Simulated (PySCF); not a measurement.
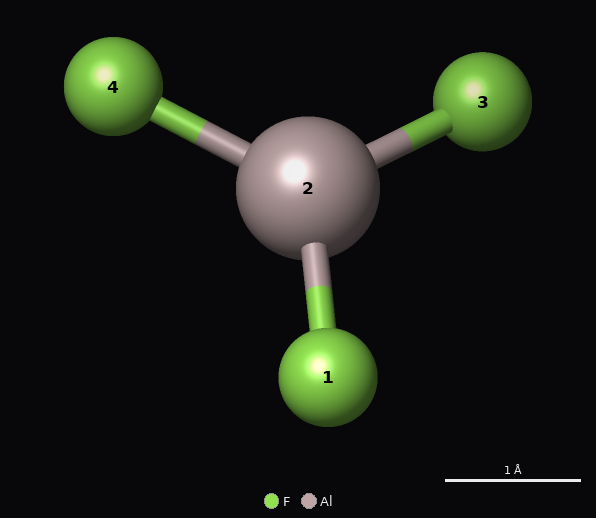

The view is orthographic, and the bar gives the scale. Computed geometry: PBE0-D3(BJ)/def2-TZVP optimisation. No frequency run is at hand to confirm it as a minimum.

Reconstruct the coordinates (Å) as seen: x to the right, y up, z towards the viewer, origin at the mean of the atomic positions.

```xyz
4
AlF3
F    0.15  -1.40   0.82
Al   0.00   0.00   0.00
F    1.29   0.64  -0.75
F   -1.44   0.76  -0.06
```

Timing: the PBE0-D3(BJ)/def2-TZVP geometry optimisation behind this (4 atoms in its input) took 19 s (wall time) on one thread of AMD EPYC 9R45, with a peak memory of 0.49 GiB. The host was shared, so the time is rough.
